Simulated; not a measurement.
Run report: SnH5ClF2, nudged elastic band

The run: nudged elastic band of SnH5ClF2. Method and program: RKS revPBE-D4/def2-SVP.

It belongs to a series of runs on one base structure; here: band between the two ends. Figures and captions count atoms from 1; the log counts them from 0 in places.

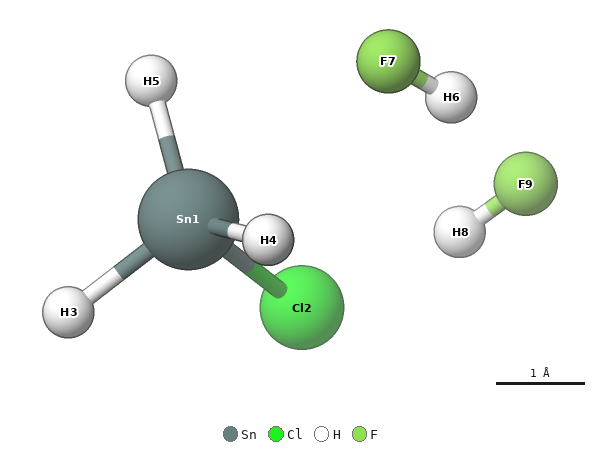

*The input geometry (ball-and-stick view, seen at a tilt; atoms are numbered from 1 in the order of the input). Sticks mark near contacts.*

Bond lengths as drawn: Cl–Sn 2.45 Å, F–H 0.96 to 0.97 Å and H–Sn 1.71 to 1.73 Å.

## Input
```yaml
crystal:
  periodic: [false, false, false]
  atoms:
    - { symbol: Sn, position_ang: [-0.992941, -1.144193, -0.061047] }
    - { symbol: Cl, position_ang: [1.454437, -1.178079, -0.149584] }
    - { symbol: H, position_ang: [-1.271188, -2.85505, -0.002798] }
    - { symbol: H, position_ang: [-1.415666, -0.399431, 1.425214] }
    - { symbol: H, position_ang: [-1.544783, -0.476815, -1.540181] }
    - { symbol: H, position_ang: [0.402451, 1.89012, 0.003492] }
    - { symbol: F, position_ang: [-0.520365, 1.726782, -0.206377] }
    - { symbol: H, position_ang: [1.938274, 0.740473, 0.197106] }
    - { symbol: F, position_ang: [1.94968, 1.696293, 0.333977] }
basis:
  gaussian: { orbitals: def2-SVP }
hamiltonian:
  xc: revpbe
  dispersion: d4
neb:
  order_check: false
  images: 6
  f_tol: 0.05
  max_iterations: 60
  climbing: false
  final_atoms:
    - { symbol: Sn, position_ang: [-1.31289736, -0.69030246, -0.19088969] }
    - { symbol: Cl, position_ang: [2.11528916, -1.0228637, 0.72784445] }
    - { symbol: H, position_ang: [-0.63512165, -2.07005143, -0.95193866] }
    - { symbol: H, position_ang: [-1.09495158, -0.49899932, 1.5009144] }
    - { symbol: H, position_ang: [-2.92425724, -0.33972085, -0.71193655] }
    - { symbol: H, position_ang: [0.75476651, 1.57868561, -0.28225232] }
    - { symbol: F, position_ang: [-0.35175199, 0.88807309, -1.02488637] }
    - { symbol: H, position_ang: [1.97981145, 0.29875366, 0.61088758] }
    - { symbol: F, position_ang: [1.4690117, 1.8565254, 0.32205918] }
  initial_path:
    images:
      - { positions_ang: [[-0.992941, -1.144193, -0.061047], [1.454437, -1.178079, -0.149584], [-1.271188, -2.85505, -0.002798], [-1.415666, -0.399431, 1.425214], [-1.544783, -0.476815, -1.540181], [0.402451, 1.89012, 0.003492], [-0.520365, 1.726782, -0.206377], [1.938274, 0.740473, 0.197106], [1.94968, 1.696293, 0.333977]] }
      - { positions_ang: [[-1.04795455, -1.07583943, -0.05935286], [1.46821204, -1.11695546, 0.11820004], [-1.1088171, -2.70291734, -0.25528084], [-1.41413937, -0.53084613, 1.48494694], [-1.81626754, -0.39079022, -1.34644173], [0.50564032, 1.81124452, -0.12295805], [-0.4472425, 1.54984959, -0.36995313], [1.94582953, 0.72891371, 0.28925982], [1.91463817, 1.72744076, 0.26138181]] }
      - { positions_ang: [[-1.10296811, -1.00748587, -0.05765872], [1.48198708, -1.05583191, 0.38598408], [-0.9464462, -2.55078467, -0.50776369], [-1.41261275, -0.66226126, 1.54467987], [-2.08775208, -0.30476544, -1.15270245], [0.60882965, 1.73236904, -0.24940809], [-0.37412, 1.37291718, -0.53352926], [1.95338506, 0.71735442, 0.38141364], [1.87959634, 1.75858852, 0.18878662]] }
      - { positions_ang: [[-1.15798166, -0.9391323, -0.05596458], [1.49576213, -0.99470837, 0.65376812], [-0.78407529, -2.39865201, -0.76024653], [-1.41108612, -0.79367639, 1.60441281], [-2.35923662, -0.21874066, -0.95896318], [0.71201897, 1.65349356, -0.37585814], [-0.30099749, 1.19598477, -0.6971054], [1.96094058, 0.70579513, 0.47356746], [1.84455451, 1.78973628, 0.11619143]] }
      - { positions_ang: [[-1.20368972, -0.8742908, -0.07451353], [1.59016958, -0.97253475, 0.77911504], [-0.69320867, -2.28650935, -0.89583805], [-1.36526978, -0.80790044, 1.61522715], [-2.55630436, -0.19915578, -0.84064254], [0.76234976, 1.60900293, -0.41667876], [-0.27690992, 1.07616921, -0.81403531], [1.96687451, 0.64269236, 0.53267911], [1.77588761, 1.81262662, 0.11448889]] }
      - { positions_ang: [[-1.24009227, -0.81296135, -0.11330559], [1.76520944, -0.98931107, 0.76202484], [-0.67384633, -2.21435671, -0.91453826], [-1.27516371, -0.7049334, 1.5771229], [-2.67895532, -0.24601081, -0.79774054], [0.75982201, 1.59889716, -0.37186994], [-0.30185728, 1.01347051, -0.88431899], [1.97118682, 0.52804613, 0.5587486], [1.67359564, 1.82725955, 0.18367898]] }
      - { positions_ang: [[-1.27649481, -0.75163191, -0.15209764], [1.9402493, -1.00608738, 0.74493464], [-0.65448399, -2.14220407, -0.93323846], [-1.18505765, -0.60196636, 1.53901865], [-2.80160628, -0.29286583, -0.75483855], [0.75729426, 1.58879138, -0.32706113], [-0.32680464, 0.9507718, -0.95460268], [1.97549913, 0.4133999, 0.58481809], [1.57130367, 1.84189247, 0.25286908]] }
      - { positions_ang: [[-1.31289736, -0.69030246, -0.19088969], [2.11528916, -1.0228637, 0.72784445], [-0.63512165, -2.07005143, -0.95193866], [-1.09495158, -0.49899932, 1.5009144], [-2.92425724, -0.33972085, -0.71193655], [0.75476651, 1.57868561, -0.28225232], [-0.35175199, 0.88807309, -1.02488637], [1.97981145, 0.29875366, 0.61088758], [1.4690117, 1.8565254, 0.32205918]] }
```

Command:
```bash
dft run input.yaml --threads 2 --pin off --max-ram 3072MiB --backend cpu --events-out ev --progress --plain --runs-dir out
```

## What the program printed
```
Engine: dft, aarch64-unknown-linux-gnu
Functional definition: revPBE
  parameter kappa = 1.245
  parameter beta = 0.06672455060314922
  exchange = pbe_x(kappa = kappa, mu = beta*pi^2/3)
  correlation = pbe_c(beta = beta)
1072 factors; their error is unknown
mean field evaluation 1: about -23855.9319 eV, gradient 4.2e1 eV
mean field evaluation 2: about -23851.9086 eV, gradient 6.8e1 eV
mean field evaluation 4: about -23858.8266 eV, gradient 2.0e0 eV
mean field evaluation 8: about -23858.8350 eV, gradient 3.4e-2 eV
mean field evaluation 16: about -23858.7967 eV, gradient 3.5e-5 eV
mean field -23858.79668366 eV, -876.7946060513 hartree, gradient 3.5e-5 eV, S^2 0.000000; 0 other end points of the search recorded, 0 dependent functions left out
the calculation of the forces begins
reference -23858.79673132 eV, -876.7946078026 hartree; 31, 31 occupied and 66, 66 virtual orbitals, 1072 factors
1072 factors; their error is unknown
mean field -23858.55057595 eV, -876.7855617598 hartree, gradient 3.8e-5 eV, S^2 0.000000; 0 other end points of the search recorded, 0 dependent functions left out
[... from here on the field's lines of each further geometry are left out, up to the last ...]
NEB iter   1: max|band force component| = 1.772e0 eV/Å  barrier→ = 0.8771 eV  barrier← = 0.6252 eV  Δτ_max = 0.2000 Å  (201 SCF iters)
NEB iter   2: max|band force component| = 1.059e0 eV/Å  barrier→ = 0.5877 eV  barrier← = 0.3358 eV  Δτ_max = 0.1972 Å  (181 SCF iters)
NEB iter   3: max|band force component| = 6.307e-1 eV/Å  barrier→ = 0.5693 eV  barrier← = 0.3174 eV  Δτ_max = 0.0848 Å  (171 SCF iters)
NEB iter   4: max|band force component| = 4.993e-1 eV/Å  barrier→ = 0.5464 eV  barrier← = 0.2945 eV  Δτ_max = 0.0599 Å  (165 SCF iters)
NEB iter   5: max|band force component| = 3.127e-1 eV/Å  barrier→ = 0.5433 eV  barrier← = 0.2914 eV  Δτ_max = 0.1061 Å  (162 SCF iters)
NEB iter   6: max|band force component| = 2.855e-1 eV/Å  barrier→ = 0.5376 eV  barrier← = 0.2857 eV  Δτ_max = 0.0597 Å  (162 SCF iters)
NEB iter   7: max|band force component| = 2.026e-1 eV/Å  barrier→ = 0.5392 eV  barrier← = 0.2872 eV  Δτ_max = 0.0415 Å  (164 SCF iters)
NEB iter   8: max|band force component| = 1.272e-1 eV/Å  barrier→ = 0.5316 eV  barrier← = 0.2797 eV  Δτ_max = 0.1951 Å  (162 SCF iters)
NEB iter   9: max|band force component| = 8.397e-1 eV/Å  barrier→ = 0.5088 eV  barrier← = 0.2569 eV  Δτ_max = 0.0925 Å  (167 SCF iters)
NEB iter  10: max|band force component| = 3.837e-1 eV/Å  barrier→ = 0.4901 eV  barrier← = 0.2382 eV  Δτ_max = 0.0534 Å  (162 SCF iters)
NEB iter  11: max|band force component| = 1.610e-1 eV/Å  barrier→ = 0.4673 eV  barrier← = 0.2154 eV  Δτ_max = 0.1004 Å  (158 SCF iters)
NEB iter  12: max|band force component| = 3.546e-1 eV/Å  barrier→ = 0.4743 eV  barrier← = 0.2224 eV  Δτ_max = 0.0373 Å  (164 SCF iters)
NEB iter  13: max|band force component| = 1.157e-1 eV/Å  barrier→ = 0.4739 eV  barrier← = 0.2220 eV  Δτ_max = 0.0503 Å  (162 SCF iters)
NEB iter  14: max|band force component| = 1.078e-1 eV/Å  barrier→ = 0.4581 eV  barrier← = 0.2062 eV  Δτ_max = 0.0225 Å  (159 SCF iters)
the calculation of the forces begins
reference -23858.49801547 eV, -876.7836301977 hartree; 31, 31 occupied and 66, 66 virtual orbitals, 1072 factors
1072 factors; their error is unknown
mean field -23858.29649333 eV, -876.7762243958 hartree, gradient 2.0e-5 eV, S^2 0.000000; 1 other end points of the search recorded, 0 dependent functions left out
the calculation of the forces begins
reference -23858.29654137 eV, -876.7762261610 hartree; 31, 31 occupied and 66, 66 virtual orbitals, 1072 factors
NEB iter  15: max|band force component| = 4.485e-2 eV/Å  barrier→ = 0.4552 eV  barrier← = 0.2033 eV  Δτ_max = 0.0000 Å  (318 SCF iters)
```

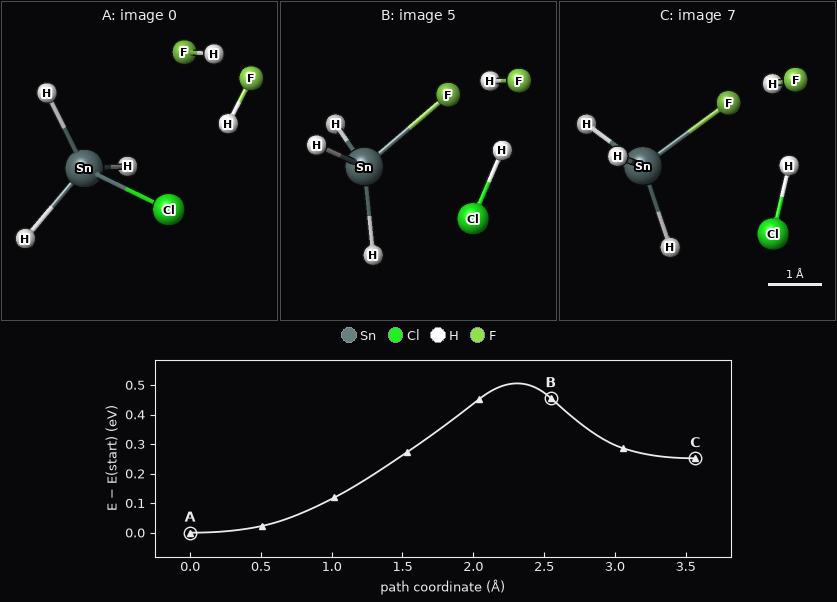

*Images of the last band (counted from 0; ball-and-stick, seen at a tilt) above the energy along the path; the line is a cubic interpolation that uses the forces.*

The highest image is number 5, 0.455 eV above the start and 0.203 eV above the end; the end lies 0.252 eV above the start. The path is 3.57 Å long. The band converged in 15 iterations.

```
Total energy: -23858.76072437 eV, -876.7932845717 hartree
Atom 0 at    -1.160376    -0.771502    -0.098645 Å, force    -0.089761     0.090217    -0.039752 eV/Å
Atom 1 at     1.749575    -0.935479     0.428319 Å, force     0.153908     0.059290     0.077122 eV/Å
Atom 2 at    -0.687354    -2.327343    -0.686283 Å, force     0.079447     0.118259    -0.036206 eV/Å
Atom 3 at    -1.327344    -0.597693     1.604985 Å, force     0.021459     0.024760    -0.018768 eV/Å
Atom 4 at    -2.554530    -0.269630    -0.987191 Å, force    -0.170602    -0.035400     0.014146 eV/Å
Atom 5 at     0.766470     1.584211    -0.219034 Å, force     0.145923     0.049190     0.088808 eV/Å
Atom 6 at    -0.304562     1.024661    -0.753772 Å, force    -0.046927    -0.165602    -0.038972 eV/Å
Atom 7 at     1.875007     0.475413     0.433894 Å, force     0.004628    -0.222780     0.012276 eV/Å
Atom 8 at     1.643012     1.817461     0.277529 Å, force    -0.098076     0.082066    -0.058653 eV/Å
Dipole moment:    -0.442858    -0.267781     0.044721 e Å
this run last wrote the band of iteration 15 to [file]
```

## The last band as extended XYZ (Å, eV, eV/Å)
```
9
Properties=species:S:1:pos:R:3:forces:R:3 image=0 energy=-23859.21590
Sn   -0.9929   -1.1442   -0.0610   -0.0080   0.0021   0.0035
Cl    1.4544   -1.1781   -0.1496    0.0077  -0.0030  -0.0031
H    -1.2712   -2.8550   -0.0028    0.0006   0.0001   0.0019
H    -1.4157   -0.3994    1.4252    0.0020   0.0014  -0.0030
H    -1.5448   -0.4768   -1.5402    0.0003  -0.0023  -0.0008
H     0.4025    1.8901    0.0035    0.0006  -0.0007   0.0000
F    -0.5204    1.7268   -0.2064   -0.0009   0.0031  -0.0012
H     1.9383    0.7405    0.1971    0.0017  -0.0017  -0.0076
F     1.9497    1.6963    0.3340   -0.0041   0.0009   0.0102
9
Properties=species:S:1:pos:R:3:forces:R:3 image=1 energy=-23859.19287
Sn   -1.0095   -1.1170   -0.0401    0.0009  -0.0088  -0.0082
Cl    1.4398   -1.1113   -0.1868    0.0065  -0.0122  -0.0465
H    -1.2027   -2.8389   -0.0881   -0.0248  -0.0180   0.0461
H    -1.3727   -0.4786    1.5135    0.0078   0.0260  -0.0152
H    -1.7502   -0.4007   -1.4099    0.0460  -0.0262  -0.0339
H     0.4590    1.8409   -0.1339   -0.0128   0.0102   0.0298
F    -0.4157    1.6293   -0.4725   -0.0137   0.0417   0.0344
H     1.9378    0.7625    0.3249   -0.0094  -0.0154  -0.0057
F     1.9141    1.7138    0.4927   -0.0007   0.0027  -0.0009
9
Properties=species:S:1:pos:R:3:forces:R:3 image=2 energy=-23859.09669
Sn   -1.0290   -1.0688   -0.0219    0.0181  -0.0440   0.0050
Cl    1.4457   -1.0658   -0.0147   -0.0250  -0.0276  -0.1071
H    -1.0951   -2.7782   -0.2898   -0.0730  -0.0645   0.0980
H    -1.3958   -0.5929    1.5908   -0.0048   0.0137  -0.0208
H    -1.9433   -0.2927   -1.2531    0.1052  -0.0321  -0.0675
H     0.5218    1.7538   -0.2517   -0.0164   0.0595   0.0335
F    -0.3387    1.4985   -0.6100   -0.0477   0.0757   0.0387
H     1.9373    0.7888    0.3944   -0.0026  -0.0009  -0.0093
F     1.8972    1.7574    0.4558    0.0462   0.0202   0.0294
9
Properties=species:S:1:pos:R:3:forces:R:3 image=3 energy=-23858.94428
Sn   -1.0304   -0.9775   -0.0285    0.0253  -0.0739   0.0183
Cl    1.4872   -1.0332    0.1751   -0.0612  -0.0268  -0.1218
H    -0.9413   -2.6422   -0.4883   -0.1071  -0.1208   0.0993
H    -1.3882   -0.6281    1.6190   -0.0166  -0.0173   0.0005
H    -2.1503   -0.2289   -1.1148    0.1337  -0.0034  -0.0683
H     0.5620    1.6331   -0.3104   -0.0413   0.0716  -0.0055
F    -0.2912    1.3406   -0.7009   -0.0208   0.0958   0.0297
H     1.9127    0.7763    0.4392    0.0260   0.0571   0.0007
F     1.8394    1.7600    0.4094    0.0621   0.0178   0.0471
9
Properties=species:S:1:pos:R:3:forces:R:3 image=4 energy=-23858.76464
Sn   -1.0533   -0.8648   -0.0560    0.1008  -0.0790   0.0473
Cl    1.5756   -0.9877    0.3531   -0.1374  -0.0566  -0.0725
H    -0.7716   -2.4611   -0.6494   -0.0706  -0.1005   0.0251
H    -1.3599   -0.6135    1.6184   -0.0154  -0.0182   0.0166
H    -2.3638   -0.2263   -1.0155    0.1423   0.0441  -0.0138
H     0.6189    1.5274   -0.2981   -0.1529  -0.0080  -0.0950
F    -0.2638    1.1901   -0.7395    0.0418   0.1108   0.0304
H     1.8742    0.7017    0.4436   -0.0003   0.2246   0.0048
F     1.7436    1.7343    0.3431    0.0916  -0.1172   0.0571
9
Properties=species:S:1:pos:R:3:forces:R:3 image=5 energy=-23858.76068
Sn   -1.1604   -0.7715   -0.0986   -0.0898   0.0902  -0.0398
Cl    1.7496   -0.9355    0.4283    0.1539   0.0593   0.0771
H    -0.6874   -2.3273   -0.6863    0.0794   0.1183  -0.0362
H    -1.3273   -0.5977    1.6050    0.0215   0.0248  -0.0188
H    -2.5545   -0.2696   -0.9872   -0.1706  -0.0354   0.0141
H     0.7665    1.5842   -0.2190    0.1459   0.0492   0.0888
F    -0.3046    1.0247   -0.7538   -0.0469  -0.1656  -0.0390
H     1.8750    0.4754    0.4339    0.0046  -0.2228   0.0123
F     1.6430    1.8175    0.2775   -0.0981   0.0821  -0.0587
9
Properties=species:S:1:pos:R:3:forces:R:3 image=6 energy=-23858.92994
Sn   -1.2880   -0.7326   -0.1404   -0.0436   0.0193  -0.0153
Cl    1.9531   -0.9824    0.5699    0.0653  -0.0128   0.0497
H    -0.6226   -2.1709   -0.8012    0.0274   0.0528  -0.0375
H    -1.2908   -0.5654    1.5700    0.0135   0.0160  -0.0129
H    -2.7970   -0.3332   -0.8800   -0.0866  -0.0196   0.0310
H     0.8072    1.6164   -0.2326    0.0215   0.0179   0.0115
F    -0.3229    0.9116   -0.8505   -0.0100  -0.0518  -0.0449
H     1.9592    0.3603    0.4936    0.0315  -0.0492   0.0262
F     1.6017    1.8964    0.2710   -0.0190   0.0275  -0.0077
9
Properties=species:S:1:pos:R:3:forces:R:3 image=7 energy=-23858.96398
Sn   -1.3129   -0.6903   -0.1909    0.0033  -0.0006   0.0006
Cl    2.1153   -1.0229    0.7278   -0.0009   0.0048   0.0001
H    -0.6351   -2.0701   -0.9519   -0.0023   0.0024   0.0023
H    -1.0950   -0.4990    1.5009    0.0003  -0.0012  -0.0029
H    -2.9243   -0.3397   -0.7119    0.0003  -0.0001  -0.0002
H     0.7548    1.5787   -0.2823    0.0201   0.0075   0.0171
F    -0.3518    0.8881   -1.0249   -0.0018  -0.0012  -0.0013
H     1.9798    0.2988    0.6109    0.0006  -0.0059  -0.0005
F     1.4690    1.8565    0.3221   -0.0196  -0.0057  -0.0154
```

## Key numbers

- outcome: converged
- highest image above the start: 0.455 eV
- highest image above the end: 0.203 eV
- hardware: 2 threads of Arm Neoverse V1, 24 GiB of memory available, shared host
- wall time: 2.5 min (CPU time 4.8 min)
- peak memory: 0.14 GiB

## Remarks

Whether the highest image is a saddle point, and of what order, was not checked.
